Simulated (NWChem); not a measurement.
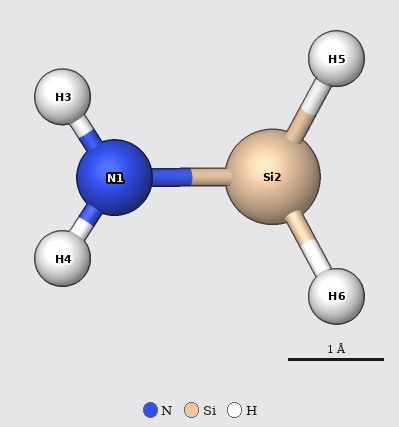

*The structure as given in the input (ball-and-stick view, seen on its broad side; atoms are numbered from 1 in the order of the input).*

Bond lengths as drawn: H–N 1.02 Å, H–Si 1.53 Å and N–Si 1.78 Å.

# Excited-state calculation of SiNH₄ (part 1 of 2)

System: SiNH₄, multiplicity 2.
Method: TDA (HCTH/120)/SBKJC-VDZ, UKS, core potentials SBKJC-VDZ (NWChem 7.3.0).

The geometry was optimised with HCTH/120/SBKJC-VDZ.

## Input file
```
start h4nsi
memory 2200 mb
charge 0

geometry
 N     0.065845   -1.103432    0.000000
 Si    0.123745    0.678612    0.000000
 H     0.151694   -1.653167    0.851389
 H     0.151694   -1.653167   -0.851389
 H    -0.645132    1.122468    1.251354
 H    -0.645132    1.122468   -1.251354
end

basis spherical bse
 * library SBKJC-VDZ
end

ecp bse
 N library SBKJC-VDZ
 Si library SBKJC-VDZ
end

dft
 xc hcth120
 mult 2
 grid fine
 convergence energy 1e-08
 iterations 100
 noprint "final vectors analysis"
end

tddft
 cis
 nroots 5
end

task tddft
```

Machine: 1 thread of AMD EPYC (Zen 5), 16 GiB of memory available, shared host.

Command:
```bash
nwchem h4nsi.nw > h4nsi.out
```

## The program's output
```
Northwest Computational Chemistry Package (NWChem) 7.3.0
             --------------------------------------------------------

           Job information
           ---------------

    nwchem branch   = 7.3.0
    use scalapack   = T
    input           = h4nsi.nw
    prefix          = h4nsi.
    data base       = ./h4nsi.db
    status          = startup
    nproc           =        1

           Memory information
           ------------------

    heap     =     72089596 doubles =      550.0 Mbytes
    stack    =     72089601 doubles =      550.0 Mbytes
    global   =    144179200 doubles =     1100.0 Mbytes (distinct from heap & stack)
    total    =    288358397 doubles =     2200.0 Mbytes
    verify   = yes
    hardfail = no

           Directory information
           ---------------------

  0 permanent = .
  0 scratch   = .

                                NWChem Input Module
                                -------------------

 Scaling coordinates for geometry "geometry" by  1.889725989
 (inverse scale =  0.529177249)

 CS  symmetry detected

          ------
          auto-z
          ------
  no constraints, skipping    0.0000000000000000
  no constraints, skipping    0.0000000000000000

                             Geometry "geometry" -> ""
                             -------------------------

 Output coordinates in angstroms (scale by  1.889725989 to convert to a.u.)

  No.       Tag          Charge          X              Y              Z
 ---- ---------------- ---------- -------------- -------------- --------------
    1 N                    7.0000    -0.00751147     1.13214952     0.00000000
    2 Si                  14.0000     0.08987610    -0.64817318     0.00000000
    3 H                    1.0000     0.06613070     1.68365242     0.85138900
    4 H                    1.0000     0.06613070     1.68365242    -0.85138900
    5 H                    1.0000    -0.66897322    -1.10896348     1.25135400
    6 H                    1.0000    -0.66897322    -1.10896348    -1.25135400

      Atomic Mass
      -----------

      N                 14.003070
      Si                27.976930
      H                  1.007825

 Effective nuclear repulsion energy (a.u.)      55.9720137481

            Nuclear Dipole moment (a.u.)
            ----------------------------
        X                 Y               Z
 ---------------- ---------------- ----------------
     0.0000000000     0.0000000000     0.0000000000

      Symmetry information
      --------------------

 Group name             Cs
 Group number              2
 Group order               2
 No. of unique centers     4

      Symmetry unique atoms

     1    2    3    5

                                Z-matrix (autoz)
                                --------

 Units are Angstrom for bonds and degrees for angles

      Type          Name      I     J     K     L     M      Value
      ----------- --------  ----- ----- ----- ----- ----- ----------
    1 Stretch                  1     2                       1.78298
    2 Stretch                  1     3                       1.01708
    3 Stretch                  1     4                       1.01708
    4 Stretch                  2     5                       1.53430
    5 Stretch                  2     6                       1.53430
    6 Bend                     1     2     5               105.83474
    7 Bend                     1     2     6               105.83474
    8 Bend                     2     1     3               122.51223
    9 Bend                     2     1     4               122.51223
   10 Bend                     3     1     4               113.66934
   11 Bend                     5     2     6               109.29107
   12 Torsion                  3     1     2     5          38.97288
   13 Torsion                  3     1     2     6         154.91018
   14 Torsion                  4     1     2     5        -154.91018
   15 Torsion                  4     1     2     6         -38.97288

            XYZ format geometry
            -------------------
     6
 geometry
 N                    -0.00751147     1.13214952     0.00000000
 Si                    0.08987610    -0.64817318     0.00000000
 H                     0.06613070     1.68365242     0.85138900
 H                     0.06613070     1.68365242    -0.85138900
 H                    -0.66897322    -1.10896348     1.25135400
 H                    -0.66897322    -1.10896348    -1.25135400

 ==============================================================================
                                internuclear distances
 ------------------------------------------------------------------------------
       center one      |      center two      | atomic units |  angstroms
 ------------------------------------------------------------------------------
    2 Si               |   1 N                |     3.36935  |     1.78298
    3 H                |   1 N                |     1.92199  |     1.01708
    4 H                |   1 N                |     1.92199  |     1.01708
    5 H                |   2 Si               |     2.89940  |     1.53430
    6 H                |   2 Si               |     2.89940  |     1.53430
 ------------------------------------------------------------------------------
                         number of included internuclear distances:          5
 ==============================================================================

 ==============================================================================
                                 internuclear angles
 ------------------------------------------------------------------------------
        center 1       |       center 2       |       center 3       |  degrees
 ------------------------------------------------------------------------------
    2 Si               |   1 N                |   3 H                |   122.51
    2 Si               |   1 N                |   4 H                |   122.51
    3 H                |   1 N                |   4 H                |   113.67
    1 N                |   2 Si               |   5 H                |   105.83
    1 N                |   2 Si               |   6 H                |   105.83
    5 H                |   2 Si               |   6 H                |   109.29
 ------------------------------------------------------------------------------
                            number of included internuclear angles:          6
 ==============================================================================

 Summary of "ao basis" -> "" (spherical)
 ------------------------------------------------------------------------------
       Tag                 Description            Shells   Functions and Types
 ---------------- ------------------------------  ------  ---------------------
 *                         SBKJC-VDZ                  on all atoms

                 ECP       "ecp basis" -> "" (cartesian)
                -----
  [basis functions not shown]

                                 NWChem DFT Module
                                 -----------------

                      Basis "ao basis" -> "ao basis" (spherical)
                      -----
  [basis functions not shown]

 Summary of "ao basis" -> "ao basis" (spherical)
 ------------------------------------------------------------------------------
       Tag                 Description            Shells   Functions and Types
 ---------------- ------------------------------  ------  ---------------------
 N                         SBKJC-VDZ                 4        8   2s2p
 Si                        SBKJC-VDZ                 4        8   2s2p
 H                         SBKJC-VDZ                 2        2   2s

 Summary of "ao basis" -> "ao basis" (spherical)
 ------------------------------------------------------------------------------
       Tag                 Description            Shells   Functions and Types
 ---------------- ------------------------------  ------  ---------------------
 N                         SBKJC-VDZ                 4        8   2s2p
 Si                        SBKJC-VDZ                 4        8   2s2p
 H                         SBKJC-VDZ                 2        2   2s

      Symmetry analysis of basis
      --------------------------

        a'         16
        a"          8

  Caching 1-el integrals
  itol2e modified to match energy
  convergence criterion.
  tol_rho modified to match energy
  convergence criterion.

            General Information
            -------------------
          SCF calculation type: DFT
          Wavefunction type:  spin polarized.
          No. of atoms     :     6
          No. of electrons :    13
           Alpha electrons :     7
            Beta electrons :     6
          Charge           :     0
          Spin multiplicity:     2
          Use of symmetry is: off; symmetry adaption is: on
          Maximum number of iterations: 100
          AO basis - number of functions:    24
                     number of shells:    16
          Convergence on energy requested:  1.00D-08
          Convergence on density requested:  1.00D-05
          Convergence on gradient requested:  5.00D-04

              XC Information
              --------------
                     HCTH120  Method XC Functional
                      HCTH120  Exchange Functional  1.000
                   HCTH120  Correlation Functional  1.000

             Grid Information
             ----------------
          Grid used for XC integration:  fine
          Radial quadrature: Mura-Knowles
          Angular quadrature: Lebedev.
          Tag              B.-S. Rad. Rad. Pts. Rad. Cut. Ang. Pts.
          ---              ---------- --------- --------- ---------
          N                   0.65       70           8.0       590
          Si                  1.10      123           8.0       770
          H                   0.35       60          10.0       590
          Grid pruning is: on
          Number of quadrature shells:   433
          Spatial weights used:  Erf1

          Convergence Information
          -----------------------
          Convergence aids based upon iterative change in
          total energy or number of iterations.
          Levelshifting, if invoked, occurs when the
          HOMO/LUMO gap drops below (HL_TOL):  1.00D-02
          DIIS, if invoked, will attempt to extrapolate
          using up to (NFOCK): 10 stored Fock matrices.

                    Damping( 0%)  Levelshifting(0.5)       DIIS
                  --------------- ------------------- ---------------
          dE  on:    start            ASAP                start
          dE off:    2 iters        100 iters           100 iters

      Screening Tolerance Information
      -------------------------------
          Density screening/tol_rho:  1.00D-11
          AO Gaussian exp screening on grid/accAOfunc:  18
          CD Gaussian exp screening on grid/accCDfunc:  20
          XC Gaussian exp screening on grid/accXCfunc:  20
          Schwarz screening/accCoul:  1.00D-09

      Superposition of Atomic Density Guess
      -------------------------------------

 Sum of atomic energies:         -16.63689996

      Non-variational initial energy
      ------------------------------

 Total energy =     -15.237775
 1-e energy   =     -59.464000
 2-e energy   =      25.445023
 HOMO         =      -0.124168
 LUMO         =       0.051417

   Symmetry analysis of molecular orbitals - initial alpha
   -------------------------------------------------------

  Numbering of irreducible representations:

     1 a'          2 a"

  Orbital symmetries:

     1 a'          2 a'          3 a"          4 a'          5 a"
     6 a'          7 a'          8 a'          9 a"         10 a'
    11 a"         12 a'         13 a'         14 a"         15 a'
    16 a'         17 a'

   Symmetry analysis of molecular orbitals - initial beta
   ------------------------------------------------------

  Numbering of irreducible representations:

     1 a'          2 a"

  Orbital symmetries:

     1 a'          2 a'          3 a"          4 a'          5 a"
     6 a'          7 a'          8 a'          9 a"         10 a'
    11 a"         12 a'         13 a'         14 a"         15 a'
    16 a'         17 a'

   Time after variat. SCF:      0.0
   Time prior to 1st pass:      0.0
```

The NWChem run behind this (6 atoms in its input) took 6.6 s on one thread of AMD EPYC 9R45 (Zen 5). The machine was shared with other jobs, which can slow a run.
